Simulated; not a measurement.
# KCr3, from a guessed structure to a relaxed one

Starting from a made-up structure for KCr3, the aim is the relaxed cell, its shortest contacts and, where a second run follows, its electronic structure.

Main program and level: unnamed code; DFT, PBE, plane-wave PAW, files of the set soft_1, scalar-relativistic, ferromagnetic start, cell and ions relaxed at zero pressure; PAW set soft_1, in the first sound run; inputs show where later runs differ.

In doubt: warnings of the run leave room for a lower electronic state, so energies may not be the lowest and differences between runs may mislead.

### Step 1. Set-up

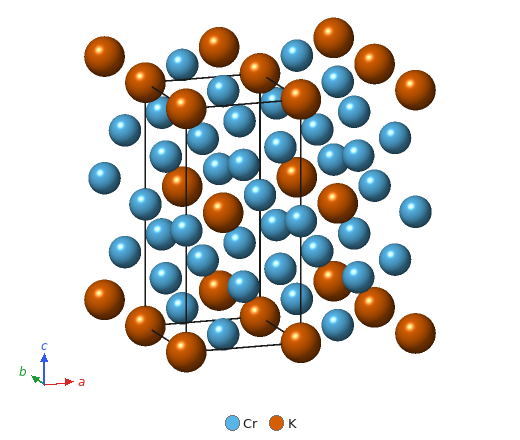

The starting structure, seen slightly off an axis (chromium blue, potassium orange). 2×2×1 cells are drawn. This picture shows the conventional cell, with its axes. Some periodic images of atoms are drawn too.

### Step 2. Relaxation of the guess

The guessed cell has no reason to be at equilibrium. It is relaxed with the atoms, within the space group of the guess.

File input.yaml:

```yaml
crystal:
  lattice:
    - [-2.242, 2.242, 4.6055]
    - [2.242, -2.242, 4.6055]
    - [2.242, 2.242, -4.6055]
  atoms:
    - { symbol: Cr, position: [0.5, 0.5, 0.0], spin: 3.0 }
    - { symbol: Cr, position: [0.25, 0.75, 0.5], spin: 3.0 }
    - { symbol: Cr, position: [0.75, 0.25, 0.5], spin: 3.0 }
    - { symbol: K, position: [0.0, 0.0, 0.0] }
magnetization:
  spin_polarized: true
kpoints:
  mp_grid: { grid: [8, 8, 8] }
scf:
  occupations: { method: fermi_dirac, width: 0.05 }
hamiltonian:
  xc: pbe
  pseudopotentials: { kind: paw, paw: { folder: soft_1 } }
relax:
  f_tol: 0.015
  max_steps: 70
  cell: {}
output:
  forces: true
  stress: true
```

Started as:

```
$ dft run input.yaml --threads 4 --pin off --max-ram 10240MiB --backend cpu --events-out ev --progress --plain --runs-dir out
```

Numbers of over 12 decimals in the logs are rounded to 6 here.

Output:

```text
Engine: dft, x86_64-unknown-linux-gnu
Pseudopotentials: kind: paw
Pseudopotential: Cr, paw, valence charge 14, recommended cutoff 420 eV (normal), soft_1/Cr.paw
Pseudopotential: K, paw, valence charge 9, recommended cutoff 420 eV (normal), soft_1/K.paw
Functional definition: PBE
  parameter kappa = 0.804
  parameter beta = 0.066725
  exchange = pbe_x(kappa = kappa, mu = beta*pi^2/3)
  correlation = pbe_c(beta = beta)
Crystal: 4 atoms, lattice volume = 92.599 Å³
Basis set: ecut = 420 eV, 1815 PW (Γ), exchange–correlation on 80×80×80 points (8 copies of the dense FFT grid, shifted against one another)
Bands: 36, of which v1, the nominal top of the filled ones, is band 26 counted from 1 (25 counted from 0)
Symmetry: 16 space group operations
Space group: I4/mmm (ITA 139), of the structure as read, at distance tolerance 4.5e-5 Å
Magnetic group: BNS 139.531 (UNI 1191), of the structure as read, at distance tolerance 4.5e-5 Å
k-points: 59 of 512
Non-local potential: Cr, projectors of the file, l = 0: 3, l = 1: 2, l = 2: 3, l = 3: 1
Non-local potential: K, projectors of the file, l = 0: 3, l = 1: 2, l = 2: 2
PAW form: soft (Blöchl's): semilocal exchange-correlation on the pseudo side does not see the compensation charge
PAW one-centre angular grid: Cr, 590 points (default); XC on 64 Gauss nodes
PAW one-centre angular grid: K, 110 points (default); XC on 64 Gauss nodes
Initial density: superposition of atomic densities (chi_scale 0.1, normalization cell, long waves kept (reshape's long-wave potential 0.00 eV rms))
Starting moments: Σ|m| = 9 μB on 3 of 4 sites
Initial wavefunctions: pseudopotential atomic-orbital guess
Functional: x = pbe(κ = 0.804, μ = 0.219515), c = pbe(β = 0.066725)
SCF iter   1: F=—  HF=-11663.212026 eV  |F-HF|=—  |Δ(HF+E_count)|=         —  Δρ=6.61e-2 (↑6.53e-2 ↓6.61e-2)  dr2=1.78e1  dr2_m=7.28e-2  M=9.996 μB ∫|m|=9.996 μB  β_m=0.30  ethr=3.10e-3  ⟨swp⟩=6.1  Hψ=16424  notcnv=0
Mixer restart at iter 1: flushing history
preconditioner: auto → Kerker (q_TF=auto, 2.470 Å⁻¹)  [metal: Δε(μ)=0.012 eV  Ē_g=6.363 eV  σ=0.050 eV  W_gap=0.06  n_scr=22 (ndim 8)  ℏωp=19.3 eV  f_vac=0.000  D(μ)=9.47/eV (n_scr^D=122)]
spin=Collinear: Kerker preconditioning applied to the charge; magnetization (m = ρ↑ − ρ↓) channel mixes plain (no charge-response kernel on spin).
SCF iter   2: F=—  HF=-11662.995782 eV  |F-HF|=—  |Δ(HF+E_count)|=   2.16e-1  Δρ=4.44e-2 (↑1.61e-2 ↓4.44e-2)  dr2=3.61e0  dr2_m=3.85e-1  M=10.348 μB ∫|m|=10.348 μB  β_m=0.39  ethr=3.10e-3  ⟨swp⟩=3.0  Hψ=9677  notcnv=0  defer=95
SCF iter   3: F=—  HF=-11662.897699 eV  |F-HF|=—  |Δ(HF+E_count)|=   9.81e-2  Δρ=2.98e-2 (↑2.98e-2 ↓2.88e-2)  dr2=3.50e-1  dr2_m=6.53e-1  M=11.033 μB ∫|m|=11.035 μB  β_m=0.38  ethr=3.10e-3  ⟨swp⟩=2.3  Hψ=6993  notcnv=0  defer=95
SCF iter   4: F=—  HF=-11663.330236 eV  |F-HF|=—  |Δ(HF+E_count)|=   4.33e-1  Δρ=2.95e-2 (↑2.95e-2 ↓1.78e-2)  dr2=1.09e-1  dr2_m=4.58e-1  M=12.332 μB ∫|m|=12.333 μB  β_m=0.56  ethr=6.86e-4  ⟨swp⟩=2.2  Hψ=7219  notcnv=0  defer=103
SCF iter   5: F=—  HF=-11663.948306 eV  |F-HF|=—  |Δ(HF+E_count)|=         —  Δρ=6.22e-3 (↑6.22e-3 ↓3.14e-3)  dr2=3.61e-2  dr2_m=1.15e-2  M=13.812 μB ∫|m|=13.812 μB  β_m=0.85  ethr=2.13e-4  ⟨swp⟩=2.8  Hψ=9346  notcnv=0  defer=103
Mixer restart at iter 5: flushing history
SCF iter   6: F=—  HF=-11663.962201 eV  |F-HF|=—  |Δ(HF+E_count)|=   1.39e-2  Δρ=5.76e-3 (↑5.76e-3 ↓1.48e-3)  dr2=2.36e-2  dr2_m=8.10e-3  M=13.919 μB ∫|m|=13.919 μB  β_m=0.69  ethr=7.08e-5  ⟨swp⟩=2.4  Hψ=8931  notcnv=0  defer=97
SCF iter   7: F=—  HF=-11663.959566 eV  |F-HF|=—  |Δ(HF+E_count)|=   2.64e-3  Δρ=1.02e-3 (↑1.00e-3 ↓1.02e-3)  dr2=2.18e-3  dr2_m=4.30e-4  M=13.920 μB ∫|m|=13.920 μB  β_m=0.77  ethr=4.63e-5  ⟨swp⟩=2.1  Hψ=7951  notcnv=0  defer=97
SCF iter   8: F=—  HF=-11663.961375 eV  |F-HF|=—  |Δ(HF+E_count)|=   1.81e-3  Δρ=5.00e-4 (↑5.00e-4 ↓3.68e-4)  dr2=4.84e-4  dr2_m=6.94e-5  M=13.956 μB ∫|m|=13.956 μB  β_m=0.89  ethr=4.28e-6  ⟨swp⟩=2.5  Hψ=7105  notcnv=0  defer=97
SCF iter   9: F=—  HF=-11663.961715 eV  |F-HF|=—  |Δ(HF+E_count)|=   3.40e-4  Δρ=3.00e-4 (↑3.00e-4 ↓1.40e-4)  dr2=1.63e-4  dr2_m=2.02e-5  M=13.973 μB ∫|m|=13.973 μB  β_m=0.82  ethr=9.49e-7  ⟨swp⟩=2.0  Hψ=6213  notcnv=0  defer=97
SCF iter  10: F=—  HF=-11663.961716 eV  |F-HF|=—  |Δ(HF+E_count)|=   1.55e-6  Δρ=2.80e-4 (↑2.80e-4 ↓6.69e-5)  dr2=5.05e-5  dr2_m=2.04e-5  M=13.971 μB ∫|m|=13.971 μB  β_m=0.82  ethr=3.20e-7  ⟨swp⟩=2.0  Hψ=6075  notcnv=0  defer=97
SCF iter  11: F=—  HF=-11663.961724 eV  |F-HF|=—  |Δ(HF+E_count)|=   8.17e-6  Δρ=1.47e-4 (↑1.47e-4 ↓3.35e-5)  dr2=1.67e-5  dr2_m=5.28e-6  M=13.972 μB ∫|m|=13.972 μB  β_m=0.91  ethr=9.91e-8  ⟨swp⟩=2.0  Hψ=5094  notcnv=0  defer=97
SCF iter  12: F=—  HF=-11663.961724 eV  |F-HF|=—  |Δ(HF+E_count)|=   9.96e-8  Δρ=3.26e-5 (↑3.26e-5 ↓9.84e-6)  dr2=7.57e-7  dr2_m=3.06e-7  M=13.972 μB ∫|m|=13.972 μB  β_m=0.95  ethr=3.27e-8  ⟨swp⟩=2.0  Hψ=5371  notcnv=0  defer=97
SCF iter  13: F=—  HF=-11663.961724 eV  |F-HF|=—  |Δ(HF+E_count)|=   5.90e-9  Δρ=5.66e-6 (↑5.66e-6 ↓1.82e-6)  dr2=4.94e-8  dr2_m=6.02e-9  M=13.972 μB ∫|m|=13.972 μB  β_m=0.97  ethr=1.48e-9  ⟨swp⟩=2.2  Hψ=6043  notcnv=0  defer=97
SCF iter  14: F=-11663.961724 eV  HF=-11663.961724 eV  |F-HF|=2.56e-8  |Δ(HF+E_count)|=   4.62e-9  Δρ=4.15e-6 (↑4.15e-6 ↓7.74e-7)  dr2=2.88e-8  dr2_m=3.01e-9  M=13.972 μB ∫|m|=13.972 μB  ethr=9.69e-11  ⟨swp⟩=2.0  Hψ=11678  notcnv=0
SCF 1 converged in 14 iterations: F = -11663.961724 eV  dr2 = 2.88e-8
  greatest PAW one-centre occupation: 1.000 electrons in one spin orbital (limit 2), on the Cr atom at site 2 (counted from 0), in its partial waves of l = 0
relax step   1: F+E_penalty+E_count = -11663.96172432 eV  Δ(F+E_penalty+E_count) = +0.000e0 eV  max|allowed force component| = 1.735e-17 eV/Å  Δτ_max = 0.0000 Å  P = +2.971 GPa  Ω = 92.599 Å³  (14 SCF iters, dr2 threshold 1.00e-7 eV, accepted)
Crystal: 4 atoms, lattice volume = 99.460 Å³
Basis set: ecut = 420 eV, 1975 PW (Γ), exchange–correlation on 80×80×80 points (8 copies of the dense FFT grid, shifted against one another)
Initial density: handed on by an earlier stage of this run
Starting moments: Σ|m| = 9 μB on 3 of 4 sites; this step starts from the density that it was given
Initial wavefunctions: those handed on with the density
iter 1 solved again at ethr=2.23e-4 eV; its pass at ethr=3.10e-3 eV (dr2=1.14e-1 eV) is discarded
SCF iter   1: F=—  HF=-11664.061229 eV  |F-HF|=—  |Δ(HF+E_count)|=         —  Δρ=1.12e-2 (↑1.12e-2 ↓2.22e-3)  dr2=1.17e-1  dr2_m=3.66e-2  M=14.401 μB ∫|m|=14.401 μB  β_m=0.30  ethr=2.23e-4  ⟨swp⟩=1.0  Hψ=19417  notcnv=0
[...]
SCF iter   8: F=-11664.049937 eV  HF=-11664.049937 eV  |F-HF|=8.71e-8  |Δ(HF+E_count)|=   1.91e-7  Δρ=7.46e-6 (↑7.46e-6 ↓1.01e-6)  dr2=9.78e-8  dr2_m=1.10e-8  M=14.342 μB ∫|m|=14.342 μB  ethr=3.05e-10  ⟨swp⟩=2.0  Hψ=13371  notcnv=0
SCF 3 converged in 8 iterations: F = -11664.049937 eV  dr2 = 9.78e-8
relax step   3: F+E_penalty+E_count = -11664.04993673 eV  Δ(F+E_penalty+E_count) = -8.231e-3 eV  max|allowed force component| = 1.214e-17 eV/Å  Δτ_max = 0.0000 Å  P = +0.045 GPa  Ω = 102.378 Å³  energy of the carried Pulay correction = -1.244e-3 eV  (8 SCF iters, dr2 threshold 4.00e-7 eV, accepted)
[...]
relax step   4: F+E_penalty+E_count = -11664.05018141 eV  Δ(F+E_penalty+E_count) = -2.447e-4 eV  max|allowed force component| = 6.939e-18 eV/Å  Δτ_max = 0.0000 Å  P = -0.019 GPa  Ω = 102.619 Å³  energy of the carried Pulay correction = -1.273e-3 eV  (7 SCF iters, dr2 threshold 2.68e-8 eV, accepted)
[...]
relax step   5: F+E_penalty+E_count = -11664.05045077 eV  Δ(F+E_penalty+E_count) = -2.694e-4 eV  max|allowed force component| = 1.388e-17 eV/Å  Δτ_max = 0.0000 Å  P = -0.003 GPa  Ω = 102.528 Å³  energy of the carried Pulay correction = -1.263e-3 eV  (8 SCF iters, dr2 threshold 2.54e-8 eV, accepted)
[...]
relax step   6: F+E_penalty+E_count = -11664.05049367 eV  Δ(F+E_penalty+E_count) = -4.290e-5 eV  max|allowed force component| = 3.469e-18 eV/Å  Δτ_max = 0.0000 Å  P = +0.001 GPa  Ω = 102.494 Å³  energy of the carried Pulay correction = -1.260e-3 eV  (10 SCF iters, accepted)
Initial wavefunctions: pseudopotential atomic-orbital guess (no wavefunctions were taken with the density)
iter 1 solved again at ethr=6.98e-8 eV; its pass at ethr=3.10e-3 eV (dr2=3.56e-5 eV) is discarded
SCF iter   1: F=—  HF=-11664.039932 eV  |F-HF|=—  |Δ(HF+E_count)|=         —  Δρ=8.00e-4 (↑8.00e-4 ↓3.72e-4)  dr2=3.24e-5  dr2_m=4.64e-5  M=14.335 μB ∫|m|=14.335 μB  β_m=0.65  ethr=6.98e-8  ⟨swp⟩=3.0  Hψ=26134  notcnv=0
preconditioner: auto → Kerker (q_TF=auto, 1.918 Å⁻¹)  [metal: Δε(μ)=0.010 eV  Ē_g=6.761 eV  σ=0.050 eV  W_gap=0.05  n_scr=14 (ndim 8)  ℏωp=18.3 eV  f_vac=0.000  D(μ)=3.15/eV (n_scr^D=22)]
spin=Collinear: Kerker preconditioning applied to the charge; magnetization (m = ρ↑ − ρ↓) channel mixes plain (no charge-response kernel on spin).
SCF iter   2: F=—  HF=-11664.050863 eV  |F-HF|=—  |Δ(HF+E_count)|=   1.09e-2  Δρ=2.85e-4 (↑2.85e-4 ↓1.34e-4)  dr2=5.42e-6  dr2_m=5.82e-6  M=14.333 μB ∫|m|=14.333 μB  β_m=0.64  ethr=6.36e-8  ⟨swp⟩=2.0  Hψ=5996  notcnv=0
SCF iter   3: F=—  HF=-11664.052366 eV  |F-HF|=—  |Δ(HF+E_count)|=   1.50e-3  Δρ=3.44e-5 (↑3.44e-5 ↓1.18e-5)  dr2=5.30e-7  dr2_m=2.10e-7  M=14.332 μB ∫|m|=14.332 μB  β_m=0.57  ethr=1.06e-8  ⟨swp⟩=2.0  Hψ=6364  notcnv=0
SCF iter   4: F=—  HF=-11664.052374 eV  |F-HF|=—  |Δ(HF+E_count)|=   8.44e-6  Δρ=6.64e-6 (↑6.64e-6 ↓4.01e-6)  dr2=5.64e-8  dr2_m=1.28e-8  M=14.332 μB ∫|m|=14.332 μB  β_m=0.72  ethr=1.04e-9  ⟨swp⟩=2.0  Hψ=6985  notcnv=0
SCF iter   5: F=—  HF=-11664.052375 eV  |F-HF|=—  |Δ(HF+E_count)|=   2.90e-7  Δρ=2.52e-6 (↑2.52e-6 ↓1.32e-6)  dr2=1.11e-8  dr2_m=1.37e-9  M=14.332 μB ∫|m|=14.332 μB  β_m=0.86  ethr=1.11e-10  ⟨swp⟩=2.5  Hψ=6377  notcnv=0
SCF iter   6: F=—  HF=-11664.052375 eV  |F-HF|=—  |Δ(HF+E_count)|=   3.28e-8  Δρ=5.56e-7 (↑5.56e-7 ↓4.31e-7)  dr2=5.71e-10  dr2_m=1.25e-10  M=14.332 μB ∫|m|=14.332 μB  β_m=0.93  ethr=2.17e-11  ⟨swp⟩=2.3  Hψ=6464  notcnv=0
SCF iter   7: F=—  HF=-11664.052388 eV  |F-HF|=—  |Δ(HF+E_count)|=   1.32e-5  Δρ=2.98e-7 (↑2.98e-7 ↓2.34e-7)  dr2=1.26e-10  dr2_m=2.02e-11  M=14.332 μB ∫|m|=14.332 μB  β_m=0.97  ethr=1.12e-12  ⟨swp⟩=2.5  Hψ=7254  notcnv=0
SCF iter   8: F=—  HF=-11664.052388 eV  |F-HF|=—  |Δ(HF+E_count)|=  7.95e-10  Δρ=1.21e-7 (↑1.21e-7 ↓6.38e-8)  dr2=1.81e-11  dr2_m=4.36e-12  M=14.332 μB ∫|m|=14.332 μB  β_m=0.98  ethr=1.00e-12  ⟨swp⟩=2.0  Hψ=5567  notcnv=0
SCF iter   9: F=-11664.052388 eV  HF=-11664.052388 eV  |F-HF|=1.82e-12  |Δ(HF+E_count)|=  6.73e-11  Δρ=5.27e-8 (↑5.27e-8 ↓2.02e-8)  dr2=4.86e-12  dr2_m=7.41e-13  M=14.332 μB ∫|m|=14.332 μB  ethr=1.00e-12  ⟨swp⟩=2.1  Hψ=11908  notcnv=0
SCF 7 converged in 9 iterations: F = -11664.052388 eV  dr2 = 4.86e-12
relax step   7: F+E_penalty+E_count = -11664.05238796 eV  Δ(F+E_penalty+E_count) = -1.894e-3 eV  max|allowed force component| = 1.735e-17 eV/Å  Δτ_max = 0.0000 Å  P = +0.033 GPa  Ω = 102.494 Å³  stress off target by 4.23e-2 GPa  SCF on the basis re-selected at this cell (its energy is not comparable with the rows above)  (9 SCF iters)
basis re-selected at this cell: Δ(F+E_penalty+E_count) = -1.894e-3 eV, ΔP = +0.032 GPa vs the last step (what re-selecting the basis moved, of the pressure what is left beyond the Pulay correction that the steps carried, after the strain that the cell walked since its last selection, with what the two solves' SCF thresholds leave and, on support functions, any second-order correction that the steps lacked; it is no m [...]
WARN: an SCF from ferrimagnetic starting moments (-4.10, 4.08, 4.08, 0.00 Bohr magnetons, atom by atom) was not made, by what the run has read of turns of its moments that order reads lower: the deck asks for what bars it, or types moments that do (magnetization.spin_polarized, in the input reference, names some of the keys), or the run goes by scf.lower_state_search: light, the default, which as a rule tries one only behind a close that has lost an order of both signs, or on which an open d or half-filled 4f shell of a PAW file has lost a moment that was set nearer to Hund's than to what is left; [rest of the remark cut]
SCF converged after 9 iterations
Magnetization: 14.3322 μB (32.6661 up, 18.3339 down)
Absolute magnetization: 14.3322 μB (∫|ρ↑−ρ↓|, with the PAW one-centre terms)
Spin contamination: 0.0549 ħ² per cell (⟨S²⟩ above its minimum at these occupations)
Per-site moments (μB) at R_I (Å): [(4.341729, 1.363761), (4.331095, 1.363761), (4.331095, 1.363761), (0.123233, 1.363761)]
Free energy (F): -11664.052388 eV
Harris-Foulkes:  -11664.052388 eV  (|F-HF|=1.82e-12)
Internal energy: -11664.025051 eV  (E = F + TS)
E sigma→0 (E₀):  -11664.038719 eV
Entropy (-TS):   -0.027337 eV (-6.834 meV/atom)
Fermi energy:    7.557773 eV
--- Per-component energies (eV) ---
  E_band       = -957.973686
  E_kinetic    = 1152.097872
  E_local      = -5989.217705  (includes V_loc(G=0)·N_el)
  E_nonlocal   = 171.998901
  E_hartree    = 2588.685642
  E_xc         = -470.321429
  E_vxc        = -590.612332  (∫ρ·V_xc dr)
  E_paw        = -4464.389014  (= ΣΔE_a)
  E_vpaw       = -879.614232  (= ΣTr[D̂ρ^β])
  E_aug_tail   = 0.002695  (compensation charges beyond the density's cutoff)
  E_ewald      = -4652.882012
  E_smearing   = -0.027337  (= −TS)
  E_closure    = -0.000000  (closes the sum)
  Σ components = -11664.052388   (vs F -11664.052388, Δ=0.00e0)
--- Forces (eV/Å), atoms counted from 1 ---
  atom   1  Cr     0.00000000     0.00000000     0.00000000
  atom   2  Cr     0.00000000     0.00000000     0.00000000
  atom   3  Cr     0.00000000    -0.00000000     0.00000000
  atom   4  K     -0.00000000     0.00000000     0.00000000
  max |Σ_I F_I| component: 1.39e-17 eV/Å
--- Stress (GPa, compression-positive) ---
        0.042287       0.000000       0.000000
        0.000000       0.042287       0.000000
        0.000000       0.000000       0.014152
  P = ⅓ Tr σ = 0.0329 GPa (0.329 kbar)
--- Relaxed structure (6 steps of the walk, 6 accepted, 1 SCFs on fresh bases) ---
  F+E_penalty+E_count = -11664.05238796 eV   max|allowed force component| = 1.735e-17 eV/Å   (the final SCF, on the basis selected at the relaxed cell)
  cell:  # Å, volume = 102.4937 Å³
    - [-2.344312, 2.344312, 4.662366]
    - [2.344312, -2.344312, 4.662366]
    - [2.344312, 2.344312, -4.662366]
  atoms:
    - { symbol: Cr, position: [0.5, 0.5, 0] }
    - { symbol: Cr, position: [0.25, 0.75, 0.5] }
    - { symbol: Cr, position: [0.75, 0.25, 0.5] }
    - { symbol: K, position: [0, 0, 0] }
```

Run time: 31 s. Hardware: 4 threads of Intel Xeon Platinum 8488C (Sapphire Rapids), shared host; peak memory 0.71 GiB.

The steps of the relaxation:

| step | energy less that of the first step (eV) | largest force component (eV/Å) | pressure (GPa) | volume (Å³) |
| --- | --- | --- | --- | --- |
| 1 | 0.0000 | 0.0000 | 2.97 | 92.60 |
| 2 | -0.0800 | 0.0000 | 0.82 | 99.46 |
| 3 | -0.0882 | 0.0000 | 0.05 | 102.38 |
| 4 | -0.0885 | 0.0000 | -0.02 | 102.62 |
| 5 | -0.0887 | 0.0000 | 0.00 | 102.53 |
| 6 | -0.0888 | 0.0000 | 0.00 | 102.49 |
| 7* | -0.0907 | 0.0000 | 0.03 | 102.49 |

Relaxation steps marked * repeat the geometry before them on a plane-wave basis chosen anew for their cell, so energy and pressure can jump there.

The run keeps the 16 symmetry operations that it works with, so distortions that break them were not tested.

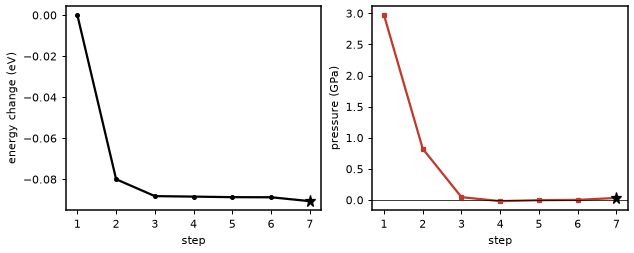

Energy and pressure along the relaxation. Stars mark steps on a basis chosen anew.

| conventional cell, symmetrised | before | after | change |
| --- | --- | --- | --- |
| a (Å) | 4.484 | 4.689 | +4.6 % |
| b (Å) | 4.484 | 4.689 | +4.6 % |
| c (Å) | 9.211 | 9.325 | +1.2 % |
| volume (Å³/atom) | 23.15 | 25.62 | +10.7 % |

This step gave:

| Item | Value |
| --- | --- |
| free energy | -11664.0524 eV |
| energy at zero smearing | -11664.0387 eV |
| smearing term TS | 0.02734 eV |
| Fermi energy | 7.558 eV |
| magnetization | 14.33 μB |
| absolute magnetization | 14.33 μB |
| site moments | 4.342, 4.331, 4.331, 0.1232 μB |
| electrons | 51 |
| symmetry operations | 16 |
| pressure | 0.03291 GPa |

Site moment by atom:

| atom | site moment (μB) |
| --- | --- |
| Cr1 | 4.34 |
| Cr2 | 4.33 |
| Cr3 | 4.33 |
| K4 | 0.12 |

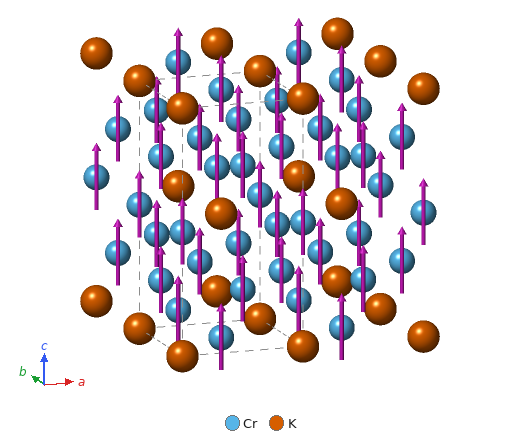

Site moment as arrows, the longest 4.34 μB. Up and down stand for the sign. Arrows give size and sign along the axis of quantisation, drawn up and down the page. 2×2×1 conventional cells are drawn. Some periodic images of atoms are drawn too.

The shortest distance of each pair, which need not be the same contact before and after:

| pair | guess (Å) | relaxed (Å) |
| --- | --- | --- |
| Cr–Cr | 3.171 | 3.306 |
| Cr–K | 3.171 | 3.306 |
| K–K | 4.484 | 4.689 |

The relaxation ends with a pressure of 0.03 GPa.

[end of part 1 of 2]

[Logs are printed without paths, hosts, clocks, repeated set-up lines and the standing remarks that a program may print on its own settings, such as how far it seeks lower states.]

[Hosts, paths, dates, database ids (printed as entryN), source tags and the programs' standing remarks are cut or masked in the printed files.]
